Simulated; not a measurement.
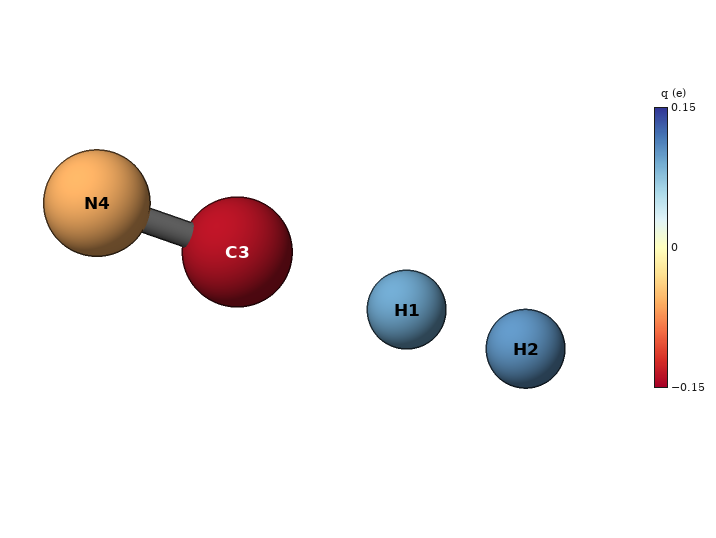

Atoms are coloured by their Mulliken charges. Charge 0, doublet. Geometry: start. Properties computed with UKS PBE0-D4/def2-SVP.

List the Mulliken charges.

```json
{"atom": "H1", "value (e)": "0.09"}
{"atom": "H2", "value (e)": "0.10"}
{"atom": "C3", "value (e)": "−0.14"}
{"atom": "N4", "value (e)": "−0.06"}
```

Mulliken values depend strongly on the basis set and can even reverse the polarity of a bond.

The PBE0-D4/def2-SVP run behind this (4 atoms in its input) took 7.5 s on 2 threads (processor not recorded). The program was a development build.
